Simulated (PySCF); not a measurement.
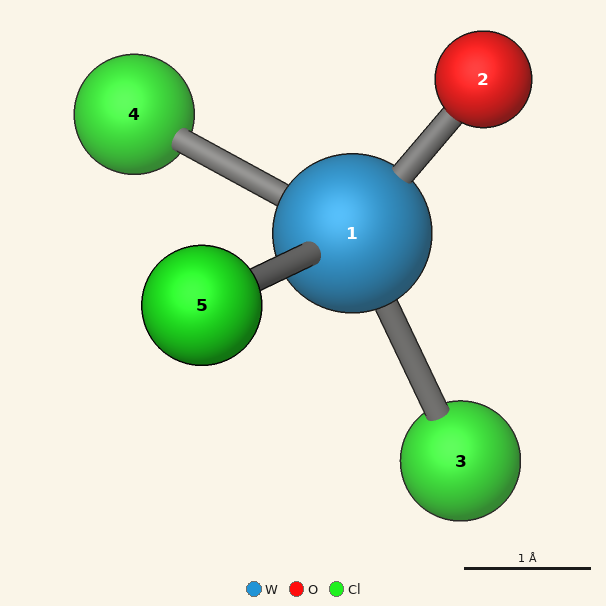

The view is orthographic, and the bar gives the scale. The species is neutral and a spin doublet. The computed structure is the end point of a PBE0-D3(BJ)/def2-SVP optimisation. No frequency run is at hand to confirm it as a minimum. Other spin states may lie lower.

Write Cartesian coordinates in Å in the frame of the picture: x to the right, y up, z towards the viewer, origin at the mean of the atomic positions.

```xyz
5
WCl3O
W    0.21   0.04  -0.02
O    1.25   1.27   0.43
Cl   1.07  -1.78  -1.08
Cl  -1.53   0.99  -1.15
Cl  -1.00  -0.53   1.82
```

The PBE0-D3(BJ)/def2-SVP geometry optimisation behind this (5 atoms in its input) took 78 s on one thread (processor not recorded).
